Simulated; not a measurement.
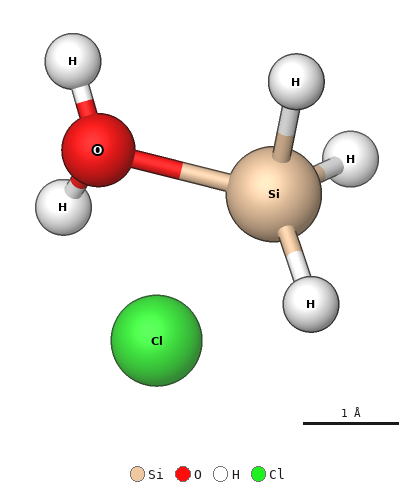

Fig. 1: The starting structure (ball-and-stick view, seen at a tilt). Bond lengths as drawn: H–O 0.97 to 1.02 Å, H–Si 1.48 to 1.51 Å and O–Si 1.91 Å.

**Run report: SiH$_{5}$ClO, molecular dynamics (part 1 of 3)**

- system: SiH$_{5}$ClO
- method: RKS B3LYP/def2-SVP

It belongs to a series of runs on one base structure; here: dynamics from the highest image of the converged band.

Input file
```yaml
crystal:
  periodic: [false, false, false]
  atoms:
    - { symbol: Si, position_ang: [0.101017, -0.182553, -0.041705] }
    - { symbol: O, position_ang: [0.046197, -0.138259, 1.862874] }
    - { symbol: H, position_ang: [-0.791369, 0.047635, 2.320175] }
    - { symbol: H, position_ang: [1.343099, 0.353413, -0.63979] }
    - { symbol: H, position_ang: [-0.814546, 1.022083, 0.00671] }
    - { symbol: H, position_ang: [-0.724277, -1.159331, -0.792922] }
    - { symbol: Cl, position_ang: [1.387761, -2.138342, 0.788573] }
    - { symbol: H, position_ang: [0.486216, -1.035249, 2.070886] }
basis:
  gaussian: { orbitals: def2-SVP }
hamiltonian:
  xc: b3lyp
md:
  timestep: 0.5
  n_steps: 200
  ensemble: nve
  temperature: 300.0
  initial_velocities: maxwell_boltzmann
  seed: 6080
```

Launched with:
```bash
dft run input.yaml --threads 1 --pin off --max-ram 2048MiB --backend cpu --events-out ev --progress --plain --runs-dir out
```

Log
```
Engine: dft, aarch64-unknown-linux-gnu
Functional definition: B3LYP
  parameter a0 = 0.2
  parameter ax = 0.72
  parameter ac = 0.81
  exchange = (1 - a0 - ax)*slater_x + ax*b88_x + a0*exact_x
  correlation = (1 - ac)*vwn_rpa_c + ac*lyp_c
758 factors; integrals over basis functions are off by at most 3.7e-4 eV
mean field evaluation 1: about -22519.0344 eV, gradient 3.9e1 eV
mean field evaluation 2: about -22516.4961 eV, gradient 5.6e1 eV
mean field evaluation 4: about -22521.8140 eV, gradient 1.7e0 eV
mean field evaluation 8: about -22521.8221 eV, gradient 6.1e-2 eV
mean field -22521.82210995 eV, -827.6616967013 hartree, gradient 1.4e-5 eV, S^2 0.000000; 0 other end points of the search recorded, 0 dependent functions left out
the calculation of the forces begins
reference -22521.82233317 eV, -827.6617049047 hartree; 22, 22 occupied and 53, 53 virtual orbitals, 758 factors
md step     0: t =     0.00 fs  T =   300.0 K  F+E_penalty+E_count = -22521.82210995 eV  E_kin = 0.232668 eV  conserved = -22521.58944195 eV  (24 SCF iters)
these checks for a lower state are left out or cut short: starts, cluster_reference, orbital_swaps, neighbouring_geometries, increment
758 factors; integrals over basis functions are off by at most 3.7e-4 eV
mean field evaluation 16: about -22521.8181 eV, gradient 6.8e-1 eV
mean field -22521.81921650 eV, -827.6615903689 hartree, gradient 8.8e-5 eV, S^2 0.000000; 0 other end points of the search recorded, 0 dependent functions left out
the calculation of the forces begins
reference -22521.81943955 eV, -827.6615985658 hartree; 22, 22 occupied and 53, 53 virtual orbitals, 758 factors
md step     1: t =     0.50 fs  T =   296.3 K  F+E_penalty+E_count = -22521.81921650 eV  E_kin = 0.229810 eV  conserved = -22521.58940668 eV  (23 SCF iters)
[... from here on the SCF iterations and repeated set-up lines of each step are left out, up to the last step ...]
md step     2: t =     1.00 fs  T =   286.0 K  F+E_penalty+E_count = -22521.81109137 eV  E_kin = 0.221787 eV  conserved = -22521.58930466 eV  (23 SCF iters)
md step     3: t =     1.50 fs  T =   271.0 K  F+E_penalty+E_count = -22521.79933177 eV  E_kin = 0.210162 eV  conserved = -22521.58916984 eV  (23 SCF iters)
md step     4: t =     2.00 fs  T =   254.0 K  F+E_penalty+E_count = -22521.78603666 eV  E_kin = 0.196988 eV  conserved = -22521.58904915 eV  (23 SCF iters)
md step     5: t =     2.50 fs  T =   237.4 K  F+E_penalty+E_count = -22521.77308678 eV  E_kin = 0.184108 eV  conserved = -22521.58897906 eV  (21 SCF iters)
md step     6: t =     3.00 fs  T =   222.6 K  F+E_penalty+E_count = -22521.76158713 eV  E_kin = 0.172620 eV  conserved = -22521.58896756 eV  (21 SCF iters)
md step     7: t =     3.50 fs  T =   209.8 K  F+E_penalty+E_count = -22521.75173756 eV  E_kin = 0.162742 eV  conserved = -22521.58899573 eV  (21 SCF iters)
md step     8: t =     4.00 fs  T =   198.7 K  F+E_penalty+E_count = -22521.74312119 eV  E_kin = 0.154089 eV  conserved = -22521.58903263 eV  (21 SCF iters)
md step     9: t =     4.50 fs  T =   188.4 K  F+E_penalty+E_count = -22521.73517280 eV  E_kin = 0.146118 eV  conserved = -22521.58905498 eV  (22 SCF iters)
md step    10: t =     5.00 fs  T =   178.6 K  F+E_penalty+E_count = -22521.72754385 eV  E_kin = 0.138489 eV  conserved = -22521.58905507 eV  (22 SCF iters)
md step    11: t =     5.50 fs  T =   169.2 K  F+E_penalty+E_count = -22521.72022694 eV  E_kin = 0.131187 eV  conserved = -22521.58903948 eV  (22 SCF iters)
md step    12: t =     6.00 fs  T =   160.4 K  F+E_penalty+E_count = -22521.71345894 eV  E_kin = 0.124437 eV  conserved = -22521.58902151 eV  (21 SCF iters)
md step    13: t =     6.50 fs  T =   152.8 K  F+E_penalty+E_count = -22521.70751387 eV  E_kin = 0.118500 eV  conserved = -22521.58901341 eV  (21 SCF iters)
md step    14: t =     7.00 fs  T =   146.3 K  F+E_penalty+E_count = -22521.70250424 eV  E_kin = 0.113482 eV  conserved = -22521.58902208 eV  (22 SCF iters)
md step    15: t =     7.50 fs  T =   140.8 K  F+E_penalty+E_count = -22521.69827504 eV  E_kin = 0.109229 eV  conserved = -22521.58904561 eV  (22 SCF iters)
md step    16: t =     8.00 fs  T =   135.9 K  F+E_penalty+E_count = -22521.69443931 eV  E_kin = 0.105367 eV  conserved = -22521.58907273 eV  (22 SCF iters)
md step    17: t =     8.50 fs  T =   130.8 K  F+E_penalty+E_count = -22521.69055870 eV  E_kin = 0.101472 eV  conserved = -22521.58908660 eV  (22 SCF iters)
md step    18: t =     9.00 fs  T =   125.5 K  F+E_penalty+E_count = -22521.68641260 eV  E_kin = 0.097341 eV  conserved = -22521.58907193 eV  (22 SCF iters)
md step    19: t =     9.50 fs  T =   120.2 K  F+E_penalty+E_count = -22521.68223621 eV  E_kin = 0.093214 eV  conserved = -22521.58902268 eV  (22 SCF iters)
md step    20: t =    10.00 fs  T =   115.8 K  F+E_penalty+E_count = -22521.67878458 eV  E_kin = 0.089830 eV  conserved = -22521.58895446 eV  (22 SCF iters)
md step    21: t =    10.50 fs  T =   113.7 K  F+E_penalty+E_count = -22521.67710185 eV  E_kin = 0.088205 eV  conserved = -22521.58889677 eV  (25 SCF iters)
md step    22: t =    11.00 fs  T =   115.0 K  F+E_penalty+E_count = -22521.67806255 eV  E_kin = 0.089182 eV  conserved = -22521.58888083 eV  (21 SCF iters)
md step    23: t =    11.50 fs  T =   119.9 K  F+E_penalty+E_count = -22521.68190041 eV  E_kin = 0.092981 eV  conserved = -22521.58891971 eV  (22 SCF iters)
md step    24: t =    12.00 fs  T =   127.7 K  F+E_penalty+E_count = -22521.68800959 eV  E_kin = 0.099009 eV  conserved = -22521.58900028 eV  (22 SCF iters)
md step    25: t =    12.50 fs  T =   136.7 K  F+E_penalty+E_count = -22521.69514435 eV  E_kin = 0.106053 eV  conserved = -22521.58909136 eV  (24 SCF iters)
md step    26: t =    13.00 fs  T =   145.4 K  F+E_penalty+E_count = -22521.70189203 eV  E_kin = 0.112730 eV  conserved = -22521.58916174 eV  (24 SCF iters)
md step    27: t =    13.50 fs  T =   152.1 K  F+E_penalty+E_count = -22521.70714648 eV  E_kin = 0.117949 eV  conserved = -22521.58919703 eV  (24 SCF iters)
md step    28: t =    14.00 fs  T =   156.2 K  F+E_penalty+E_count = -22521.71035198 eV  E_kin = 0.121153 eV  conserved = -22521.58919873 eV  (24 SCF iters)
md step    29: t =    14.50 fs  T =   157.7 K  F+E_penalty+E_count = -22521.71148052 eV  E_kin = 0.122301 eV  conserved = -22521.58917999 eV  (24 SCF iters)
md step    30: t =    15.00 fs  T =   156.9 K  F+E_penalty+E_count = -22521.71082905 eV  E_kin = 0.121673 eV  conserved = -22521.58915600 eV  (24 SCF iters)
md step    31: t =    15.50 fs  T =   154.3 K  F+E_penalty+E_count = -22521.70877725 eV  E_kin = 0.119639 eV  conserved = -22521.58913833 eV  (23 SCF iters)
md step    32: t =    16.00 fs  T =   150.2 K  F+E_penalty+E_count = -22521.70560553 eV  E_kin = 0.116475 eV  conserved = -22521.58913062 eV  (23 SCF iters)
md step    33: t =    16.50 fs  T =   144.8 K  F+E_penalty+E_count = -22521.70142803 eV  E_kin = 0.112298 eV  conserved = -22521.58913025 eV  (23 SCF iters)
md step    34: t =    17.00 fs  T =   138.1 K  F+E_penalty+E_count = -22521.69624264 eV  E_kin = 0.107114 eV  conserved = -22521.58912816 eV  (23 SCF iters)
md step    35: t =    17.50 fs  T =   130.2 K  F+E_penalty+E_count = -22521.69008089 eV  E_kin = 0.100968 eV  conserved = -22521.58911251 eV  (24 SCF iters)
md step    36: t =    18.00 fs  T =   121.4 K  F+E_penalty+E_count = -22521.68319515 eV  E_kin = 0.094120 eV  conserved = -22521.58907511 eV  (23 SCF iters)
md step    37: t =    18.50 fs  T =   112.4 K  F+E_penalty+E_count = -22521.67618002 eV  E_kin = 0.087160 eV  conserved = -22521.58901956 eV  (22 SCF iters)
md step    38: t =    19.00 fs  T =   104.4 K  F+E_penalty+E_count = -22521.66991121 eV  E_kin = 0.080948 eV  conserved = -22521.58896345 eV  (21 SCF iters)
md step    39: t =    19.50 fs  T =    98.4 K  F+E_penalty+E_count = -22521.66526220 eV  E_kin = 0.076329 eV  conserved = -22521.58893305 eV  (22 SCF iters)
md step    40: t =    20.00 fs  T =    95.1 K  F+E_penalty+E_count = -22521.66270126 eV  E_kin = 0.073754 eV  conserved = -22521.58894697 eV  (22 SCF iters)
md step    41: t =    20.50 fs  T =    94.1 K  F+E_penalty+E_count = -22521.66200878 eV  E_kin = 0.073006 eV  conserved = -22521.58900239 eV  (22 SCF iters)
md step    42: t =    21.00 fs  T =    94.4 K  F+E_penalty+E_count = -22521.66232453 eV  E_kin = 0.073251 eV  conserved = -22521.58907373 eV  (22 SCF iters)
md step    43: t =    21.50 fs  T =    94.7 K  F+E_penalty+E_count = -22521.66253749 eV  E_kin = 0.073410 eV  conserved = -22521.58912744 eV  (25 SCF iters)
md step    44: t =    22.00 fs  T =    93.7 K  F+E_penalty+E_count = -22521.66180364 eV  E_kin = 0.072663 eV  conserved = -22521.58914014 eV  (23 SCF iters)
md step    45: t =    22.50 fs  T =    91.3 K  F+E_penalty+E_count = -22521.65991421 eV  E_kin = 0.070805 eV  conserved = -22521.58910891 eV  (23 SCF iters)
md step    46: t =    23.00 fs  T =    88.1 K  F+E_penalty+E_count = -22521.65735396 eV  E_kin = 0.068305 eV  conserved = -22521.58904895 eV  (22 SCF iters)
md step    47: t =    23.50 fs  T =    85.2 K  F+E_penalty+E_count = -22521.65507313 eV  E_kin = 0.066090 eV  conserved = -22521.58898317 eV  (23 SCF iters)
md step    48: t =    24.00 fs  T =    84.0 K  F+E_penalty+E_count = -22521.65411749 eV  E_kin = 0.065183 eV  conserved = -22521.58893465 eV  (23 SCF iters)
md step    49: t =    24.50 fs  T =    85.5 K  F+E_penalty+E_count = -22521.65526635 eV  E_kin = 0.066349 eV  conserved = -22521.58891780 eV  (23 SCF iters)
md step    50: t =    25.00 fs  T =    90.1 K  F+E_penalty+E_count = -22521.65879941 eV  E_kin = 0.069864 eV  conserved = -22521.58893560 eV  (24 SCF iters)
md step    51: t =    25.50 fs  T =    97.3 K  F+E_penalty+E_count = -22521.66444592 eV  E_kin = 0.075467 eV  conserved = -22521.58897875 eV  (24 SCF iters)
md step    52: t =    26.00 fs  T =   106.4 K  F+E_penalty+E_count = -22521.67152664 eV  E_kin = 0.082496 eV  conserved = -22521.58903015 eV  (24 SCF iters)
md step    53: t =    26.50 fs  T =   116.3 K  F+E_penalty+E_count = -22521.67923647 eV  E_kin = 0.090168 eV  conserved = -22521.58906857 eV  (24 SCF iters)
md step    54: t =    27.00 fs  T =   126.2 K  F+E_penalty+E_count = -22521.68697114 eV  E_kin = 0.097891 eV  conserved = -22521.58908011 eV  (24 SCF iters)
md step    55: t =    27.50 fs  T =   136.0 K  F+E_penalty+E_count = -22521.69453724 eV  E_kin = 0.105470 eV  conserved = -22521.58906734 eV  (23 SCF iters)
md step    56: t =    28.00 fs  T =   145.8 K  F+E_penalty+E_count = -22521.70210891 eV  E_kin = 0.113058 eV  conserved = -22521.58905096 eV  (23 SCF iters)
md step    57: t =    28.50 fs  T =   155.8 K  F+E_penalty+E_count = -22521.70991480 eV  E_kin = 0.120857 eV  conserved = -22521.58905732 eV  (23 SCF iters)
md step    58: t =    29.00 fs  T =   166.0 K  F+E_penalty+E_count = -22521.71783650 eV  E_kin = 0.128735 eV  conserved = -22521.58910171 eV  (24 SCF iters)
md step    59: t =    29.50 fs  T =   175.4 K  F+E_penalty+E_count = -22521.72519528 eV  E_kin = 0.136023 eV  conserved = -22521.58917215 eV  (24 SCF iters)
md step    60: t =    30.00 fs  T =   182.7 K  F+E_penalty+E_count = -22521.73092607 eV  E_kin = 0.141689 eV  conserved = -22521.58923683 eV  (23 SCF iters)
md step    61: t =    30.50 fs  T =   186.7 K  F+E_penalty+E_count = -22521.73405453 eV  E_kin = 0.144792 eV  conserved = -22521.58926291 eV  (24 SCF iters)
md step    62: t =    31.00 fs  T =   186.9 K  F+E_penalty+E_count = -22521.73419253 eV  E_kin = 0.144957 eV  conserved = -22521.58923591 eV  (24 SCF iters)
md step    63: t =    31.50 fs  T =   183.9 K  F+E_penalty+E_count = -22521.73176490 eV  E_kin = 0.142599 eV  conserved = -22521.58916604 eV  (24 SCF iters)
md step    64: t =    32.00 fs  T =   178.9 K  F+E_penalty+E_count = -22521.72786305 eV  E_kin = 0.138783 eV  conserved = -22521.58907963 eV  (22 SCF iters)
md step    65: t =    32.50 fs  T =   173.8 K  F+E_penalty+E_count = -22521.72382951 eV  E_kin = 0.134821 eV  conserved = -22521.58900886 eV  (25 SCF iters)
md step    66: t =    33.00 fs  T =   169.9 K  F+E_penalty+E_count = -22521.72076490 eV  E_kin = 0.131787 eV  conserved = -22521.58897754 eV  (22 SCF iters)
md step    67: t =    33.50 fs  T =   167.8 K  F+E_penalty+E_count = -22521.71915668 eV  E_kin = 0.130163 eV  conserved = -22521.58899361 eV  (21 SCF iters)
md step    68: t =    34.00 fs  T =   167.2 K  F+E_penalty+E_count = -22521.71875204 eV  E_kin = 0.129704 eV  conserved = -22521.58904786 eV  (22 SCF iters)
md step    69: t =    34.50 fs  T =   167.1 K  F+E_penalty+E_count = -22521.71870757 eV  E_kin = 0.129592 eV  conserved = -22521.58911539 eV  (22 SCF iters)
md step    70: t =    35.00 fs  T =   166.1 K  F+E_penalty+E_count = -22521.71797389 eV  E_kin = 0.128808 eV  conserved = -22521.58916571 eV  (22 SCF iters)
md step    71: t =    35.50 fs  T =   163.2 K  F+E_penalty+E_count = -22521.71577888 eV  E_kin = 0.126606 eV  conserved = -22521.58917276 eV  (22 SCF iters)
md step    72: t =    36.00 fs  T =   158.5 K  F+E_penalty+E_count = -22521.71202576 eV  E_kin = 0.122897 eV  conserved = -22521.58912859 eV  (22 SCF iters)
md step    73: t =    36.50 fs  T =   152.6 K  F+E_penalty+E_count = -22521.70740346 eV  E_kin = 0.118352 eV  conserved = -22521.58905127 eV  (22 SCF iters)
md step    74: t =    37.00 fs  T =   147.2 K  F+E_penalty+E_count = -22521.70310382 eV  E_kin = 0.114126 eV  conserved = -22521.58897768 eV  (22 SCF iters)
md step    75: t =    37.50 fs  T =   143.5 K  F+E_penalty+E_count = -22521.70025087 eV  E_kin = 0.111306 eV  conserved = -22521.58894506 eV  (22 SCF iters)
md step    76: t =    38.00 fs  T =   142.3 K  F+E_penalty+E_count = -22521.69934211 eV  E_kin = 0.110375 eV  conserved = -22521.58896665 eV  (22 SCF iters)
md step    77: t =    38.50 fs  T =   143.1 K  F+E_penalty+E_count = -22521.70004634 eV  E_kin = 0.111021 eV  conserved = -22521.58902560 eV  (22 SCF iters)
md step    78: t =    39.00 fs  T =   144.9 K  F+E_penalty+E_count = -22521.70146871 eV  E_kin = 0.112385 eV  conserved = -22521.58908407 eV  (22 SCF iters)
md step    79: t =    39.50 fs  T =   146.5 K  F+E_penalty+E_count = -22521.70270794 eV  E_kin = 0.113597 eV  conserved = -22521.58911087 eV  (22 SCF iters)
md step    80: t =    40.00 fs  T =   147.3 K  F+E_penalty+E_count = -22521.70334490 eV  E_kin = 0.114250 eV  conserved = -22521.58909503 eV  (22 SCF iters)
md step    81: t =    40.50 fs  T =   147.7 K  F+E_penalty+E_count = -22521.70362135 eV  E_kin = 0.114574 eV  conserved = -22521.58904766 eV  (22 SCF iters)
md step    82: t =    41.00 fs  T =   148.6 K  F+E_penalty+E_count = -22521.70427228 eV  E_kin = 0.115279 eV  conserved = -22521.58899284 eV  (22 SCF iters)
md step    83: t =    41.50 fs  T =   151.1 K  F+E_penalty+E_count = -22521.70614980 eV  E_kin = 0.117193 eV  conserved = -22521.58895685 eV  (22 SCF iters)
md step    84: t =    42.00 fs  T =   155.8 K  F+E_penalty+E_count = -22521.70981978 eV  E_kin = 0.120863 eV  conserved = -22521.58895646 eV  (22 SCF iters)
md step    85: t =    42.50 fs  T =   162.8 K  F+E_penalty+E_count = -22521.71528767 eV  E_kin = 0.126292 eV  conserved = -22521.58899521 eV  (21 SCF iters)
md step    86: t =    43.00 fs  T =   171.3 K  F+E_penalty+E_count = -22521.72193459 eV  E_kin = 0.132870 eV  conserved = -22521.58906425 eV  (22 SCF iters)
md step    87: t =    43.50 fs  T =   179.9 K  F+E_penalty+E_count = -22521.72867816 eV  E_kin = 0.139538 eV  conserved = -22521.58914051 eV  (22 SCF iters)
md step    88: t =    44.00 fs  T =   187.1 K  F+E_penalty+E_count = -22521.73433039 eV  E_kin = 0.145134 eV  conserved = -22521.58919657 eV  (25 SCF iters)
md step    89: t =    44.50 fs  T =   191.9 K  F+E_penalty+E_count = -22521.73803005 eV  E_kin = 0.148820 eV  conserved = -22521.58921030 eV  (23 SCF iters)
md step    90: t =    45.00 fs  T =   193.9 K  F+E_penalty+E_count = -22521.73957974 eV  E_kin = 0.150403 eV  conserved = -22521.58917717 eV  (23 SCF iters)
```

Run time: the B3LYP/def2-SVP dynamics run behind this (8 atoms in its input) needed 6.4 min of wall time on one thread of Arm Neoverse V2, with a peak memory of 0.14 GiB. The host was shared, so the time is rough. The program was a development build.
